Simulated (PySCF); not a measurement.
# C2H8Si2: NMR shifts, electronic excitations and K edges in gas and solvents, part 2 of 2

PySCF 2.14.0. Atoms count from 0.

## 6. TDDFT and polarisability: CAM-B3LYP/def2-SVPD in acetone

Job settings and geometry (Å):

```
{"job": {"kind": "uv", "xc": "CAM-B3LYP", "basis": "def2-SVPD", "solvent": "acetone", "nstates": 6, "ntriplets": 0}, "charge": 0, "multiplicity": 1}
Si     1.725262    -0.522149    -0.266330
C      0.640753     0.960120     0.109245
C     -0.698989     0.961086     0.236320
Si    -1.872456    -0.504336     0.055733
H      2.675027    -0.762153     0.863636
H      2.529986    -0.275532    -1.502096
H      0.881557    -1.739084    -0.461621
H      1.164839     1.918122     0.245781
H     -1.180802     1.921568     0.472168
H     -3.269493    -0.001629     0.220723
H     -1.614744    -1.544707     1.098434
H     -1.751952    -1.143771    -1.289828
```

With the program's defaults for keys left out, this is: TDDFT CAM-B3LYP/def2-SVPD, vertical, IEF-PCM acetone (non-equilibrium linear response), core orbitals frozen in the response.

Log:

```text
coarse grid: 10384 points
cycle   1  E = -659.5809979096  dE = -8.017e-02  |g| = 2.367e-01  |ddm| = 3.911e+00
cycle   2  E = -659.5918594276  dE = -1.086e-02  |g| = 1.606e-01  |ddm| = 6.713e-01
cycle   3  E = -659.5990167426  dE = -7.157e-03  |g| = 3.222e-02  |ddm| = 2.909e-01
cycle   4  E = -659.5993547546  dE = -3.380e-04  |g| = 5.868e-03  |ddm| = 8.097e-02
cycle   5  E = -659.5993661984  dE = -1.144e-05  |g| = 7.146e-04  |ddm| = 1.673e-02
cycle   6  E = -659.5993664593  dE = -2.608e-07  |g| = 3.704e-04  |ddm| = 2.903e-03
final grid: 89248 points
cycle   7  E = -659.6900425951  dE = -9.027e-06  |g| = 1.606e-03  |ddm| = 4.171e-02
cycle   8  E = -659.6900427612  dE = -1.661e-07  |g| = 1.496e-03  |ddm| = 5.595e-03
cycle   9  E = -659.6900433790  dE = -6.178e-07  |g| = 1.147e-04  |ddm| = 1.868e-03
cycle  10  E = -659.6900433812  dE = -2.171e-09  |g| = 1.028e-04  |ddm| = 3.411e-04
cycle  11  E = -659.6900433840  dE = -2.780e-09  |g| = 7.294e-06  |ddm| = 1.334e-04
cycle  12  E = -659.6900433840  dE = -3.774e-11  |g| = 2.642e-06  |ddm| = 3.418e-05
converged SCF energy = -659.6900433840

Static polarisability (au): isotropic 109.762, principal 90.961 102.977 135.346

Singlet excitations
state   eV       nm        f      main configurations
  1   5.7892    214.2   0.00433   H-1->L 0.96
  2   6.3269    196.0   0.46798   H->L 0.96
  3   7.2486    171.0   0.00383   H->L+1 0.64, H->L+2 0.31
  4   7.5359    164.5   0.00519   H-4->L 0.38, H-6->L 0.32, H-2->L 0.24
  5   7.7861    159.2   0.00250   H-2->L 0.51, H->L+3 0.09, H->L+2 0.08
  6   7.8869    157.2   0.01536   H->L+2 0.33, H-2->L 0.20, H->L+3 0.14
```

Run time: 9.9 s. Hardware: 1 thread, shared host.

Key values: HOMO -9.16 eV, LUMO 0.10 eV; lowest singlet 5.79 eV.

## 7. Ultraviolet spectrum: CAM-B3LYP/def2-SVPD in chloroform

The job, as its differences from that of step 6:

```diff
@@ -1,2 +1,2 @@
-{"job": {"kind": "uv", "xc": "CAM-B3LYP", "basis": "def2-SVPD", "solvent": "acetone", "nstates": 6, "ntriplets": 0}, "charge": 0, "multiplicity": 1}
+{"job": {"kind": "uv", "xc": "CAM-B3LYP", "basis": "def2-SVPD", "solvent": "chloroform", "nstates": 6, "ntriplets": 0}, "charge": 0, "multiplicity": 1}
 Si     1.725262    -0.522149    -0.266330
```

Method: TDDFT CAM-B3LYP/def2-SVPD, vertical, IEF-PCM chloroform (non-equilibrium linear response), core orbitals frozen in the response.

Log:

```text
coarse grid: 10384 points
cycle   1  E = -659.5806103449  dE = -7.987e-02  |g| = 2.374e-01  |ddm| = 3.911e+00
cycle   2  E = -659.5913511661  dE = -1.074e-02  |g| = 1.623e-01  |ddm| = 6.669e-01
cycle   3  E = -659.5986646062  dE = -7.313e-03  |g| = 3.259e-02  |ddm| = 2.915e-01
cycle   4  E = -659.5990092463  dE = -3.446e-04  |g| = 6.045e-03  |ddm| = 7.973e-02
cycle   5  E = -659.5990213671  dE = -1.212e-05  |g| = 7.474e-04  |ddm| = 1.693e-02
cycle   6  E = -659.5990216353  dE = -2.682e-07  |g| = 3.711e-04  |ddm| = 2.910e-03
final grid: 89248 points
cycle   7  E = -659.6897005220  dE = -9.007e-06  |g| = 1.615e-03  |ddm| = 4.175e-02
cycle   8  E = -659.6897006734  dE = -1.514e-07  |g| = 1.518e-03  |ddm| = 5.569e-03
cycle   9  E = -659.6897013112  dE = -6.379e-07  |g| = 1.177e-04  |ddm| = 1.884e-03
cycle  10  E = -659.6897013134  dE = -2.110e-09  |g| = 1.051e-04  |ddm| = 3.380e-04
cycle  11  E = -659.6897013163  dE = -2.905e-09  |g| = 7.126e-06  |ddm| = 1.345e-04
cycle  12  E = -659.6897013163  dE = -3.536e-11  |g| = 2.539e-06  |ddm| = 3.215e-05
converged SCF energy = -659.6897013163

Static polarisability (au): isotropic 101.560, principal 82.790 94.940 126.951

Singlet excitations
state   eV       nm        f      main configurations
  1   5.7973    213.9   0.00464   H-1->L 0.96
  2   6.3023    196.7   0.48517   H->L 0.96
  3   7.2385    171.3   0.00406   H->L+1 0.66, H->L+2 0.29
  4   7.5329    164.6   0.00572   H-4->L 0.37, H-6->L 0.31, H-2->L 0.25
  5   7.7788    159.4   0.00217   H-2->L 0.53, H-4->L 0.09, H->L+3 0.09
  6   7.8837    157.3   0.01510   H->L+2 0.32, H->L+3 0.18, H-2->L 0.18
```

It took 9.6 s on 1 thread, shared host.

This run: HOMO -9.17 eV, LUMO 0.08 eV; lowest singlet 5.80 eV.

## 8. Core excitations: BHandHLYP/def2-SVPD+aug-pcX-1+pcseg-1

The job, as its differences from that of step 7:

```diff
@@ -1,2 +1,2 @@
-{"job": {"kind": "uv", "xc": "CAM-B3LYP", "basis": "def2-SVPD", "solvent": "chloroform", "nstates": 6, "ntriplets": 0}, "charge": 0, "multiplicity": 1}
+{"job": {"kind": "xas", "xc": "BHandHLYP", "basis": {"default": "aug-pcX-1", "H": "pcseg-1", "Si": "def2-SVPD"}}, "charge": 0, "multiplicity": 1}
 Si     1.725262    -0.522149    -0.266330
```

With the program's defaults for keys left out, this is: core-valence-separated TDA BHandHLYP/aug-pcX-1 H:pcseg-1 Si:def2-SVPD, K edges, non-relativistic, gas phase.

Log:

```text
coarse grid: 10384 points
cycle   1  E = -659.6400082703  dE = -7.643e-02  |g| = 2.427e-01  |ddm| = 3.453e+00
cycle   2  E = -659.6541061213  dE = -1.410e-02  |g| = 1.464e-01  |ddm| = 5.400e-01
cycle   3  E = -659.6596710836  dE = -5.565e-03  |g| = 4.326e-02  |ddm| = 1.965e-01
cycle   4  E = -659.6602177596  dE = -5.467e-04  |g| = 5.378e-03  |ddm| = 6.130e-02
cycle   5  E = -659.6602274265  dE = -9.667e-06  |g| = 8.513e-04  |ddm| = 1.278e-02
final grid: 89248 points
cycle   6  E = -659.7218485879  dE = -2.399e-05  |g| = 1.935e-03  |ddm| = 2.381e-02
cycle   7  E = -659.7218487854  dE = -1.975e-07  |g| = 1.620e-03  |ddm| = 4.101e-03
cycle   8  E = -659.7218494957  dE = -7.103e-07  |g| = 1.999e-04  |ddm| = 1.827e-03
cycle   9  E = -659.7218495030  dE = -7.322e-09  |g| = 1.167e-04  |ddm| = 3.041e-04
cycle  10  E = -659.7218495066  dE = -3.533e-09  |g| = 2.247e-05  |ddm| = 1.255e-04
cycle  11  E = -659.7218495067  dE = -1.531e-10  |g| = 4.554e-06  |ddm| = 3.145e-05
converged SCF energy = -659.7218495067

C K edge
   eV          f      from atoms
  281.924   0.01398   C2 C1
  281.933   0.09831   C1 C2
  285.705   0.01198   C1 C2
  285.730   0.00852   C2 C1
  286.368   0.00980   C2 C1
  286.399   0.05032   C1 C2
  286.703   0.00150   C1
  286.875   0.00093   C2
  287.190   0.01011   C2
  287.241   0.00350   C2 C1
  287.261   0.00104   C1 C2
  287.391   0.00834   C1
```

It took 4.7 s on 1 thread, shared host.

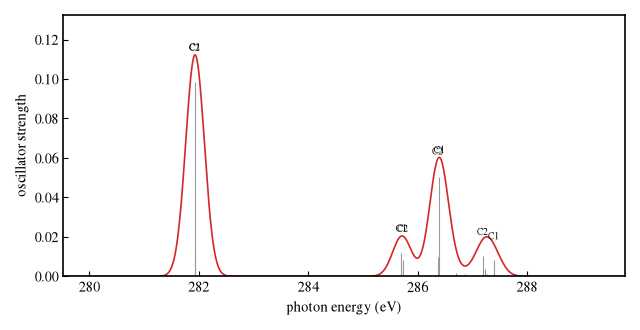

The C K edge. Lines are broadened to a width of 0.40 eV (Gaussian).

## 9. Run by run: NMR shifts

Shifts (ppm), means over like atoms, with basis size and wall time:

```
                        run     C1    H7    H4    Si0  functions   time
   PBE0/pcSseg-1 in acetone  155.6  7.27  4.18  -79.4        122    7 s
PBE0/pcSseg-1 in chloroform  155.1  7.23  4.19  -79.4        122  5.7 s
```

The continuum's effect on the ground state:

```
   solvent      ε  polarisation energy (Eh)  μ (D)
chloroform   4.71                   -0.0011   0.91
   acetone  20.49                   -0.0015   0.97
```

## 10. Comparing the runs: electronic excitations

Excitations and ground-state properties, with basis size and wall time:

```
                              run  lowest singlet (eV)  brightest (eV)      f  gap (eV)  α (Å³)  μ (D)  functions   time
              CAM-B3LYP/def2-SVPD                 5.83            6.43  0.369      9.24   12.08   0.77        152   11 s
   CAM-B3LYP/def2-SVPD in acetone                 5.79            6.33  0.468      9.25   16.26   1.05        152  9.9 s
CAM-B3LYP/def2-SVPD in chloroform                 5.80            6.30  0.485      9.25   15.05   0.97        152  9.6 s
```

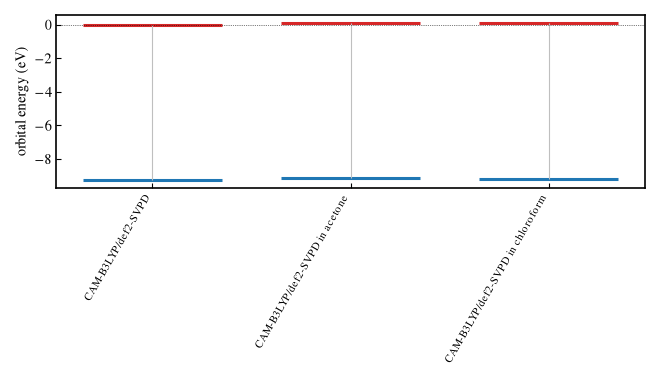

HOMO (blue) and LUMO (red) run by run.

The continuum's effect on the ground state:

```
   solvent      ε  polarisation energy (Eh)  μ (D)
chloroform   4.71                   -0.0010   0.97
   acetone  20.49                   -0.0014   1.05
```

## 11. What came out

This closing draws on all 2 parts.

```
                                                                         quantity                                                  value
                                             rotational constants (main isotopes)                                   8.61, 2.17, 1.80 GHz
 13C shifts against TMS (PBE0/pcSseg-1, acetone, means over atoms taken as alike)                                              155.6 ppm
  1H shifts against TMS (PBE0/pcSseg-1, acetone, means over atoms taken as alike)                                         7.27, 4.18 ppm
29Si shifts against TMS (PBE0/pcSseg-1, acetone, means over atoms taken as alike)                                              -79.4 ppm
                                             lowest singlet (CAM-B3LYP/def2-SVPD)                            5.83 eV (213 nm), f = 0.003
                                         brightest single state of those computed                            state 2, 6.43 eV, f = 0.369
                                                                         C K edge  first line 281.92 eV, strongest 281.93 eV (f = 0.098)
                                                         range of the shift of C1                                     155.1 to 155.6 ppm
                                                      range of the lowest singlet                                        5.79 to 5.83 eV
```

What this shows: The optimisation took 5 steps and gained 0.070 eV; among the close pairs (by a distance rule), Si0–H6 changed most, from 1.462 to 1.494 Å. No frequency check was run at this level, so the end point may be a saddle. H7, H8 (mean) (hydrogen on an alkene CH) lies farthest downfield among hydrogen, at 7.27 ppm; attached to an sp2 carbon and in the plane of the double bond. At PBE0/pcSseg-1: The largest span, 264 ppm, is at C1, C2, where the paramagnetic term is -229 ppm. The lowest singlet, at 5.83 eV, is HOMO−1→LUMO 0.96 and is weak; of the 6 states computed, the strongest absorption comes from state 2 at 6.43 eV. At the C edge the strongest single line lifts a 1s electron of C1 into LUMO (weight 0.84), 0.0 eV above the first line. Absolute edge energies from this method are off by several eV; spacings are better. In ppm, C1 (with its like atoms) moves most: its shift spreads over 0.5 ppm, from 155.1 (PBE0/pcSseg-1 in chloroform) to 155.6 (PBE0/pcSseg-1 in acetone). Part of that comes from the computed reference. The continuum holds electrostatics alone: no hydrogen bonds to the solvent, and the gas-phase geometry is kept. The lowest singlet runs from 5.79 eV (CAM-B3LYP/def2-SVPD in acetone) to 5.83 eV (CAM-B3LYP/def2-SVPD), while the orbital gap spans 9.24 to 9.25 eV. The lowest state need not be the same one in every run.
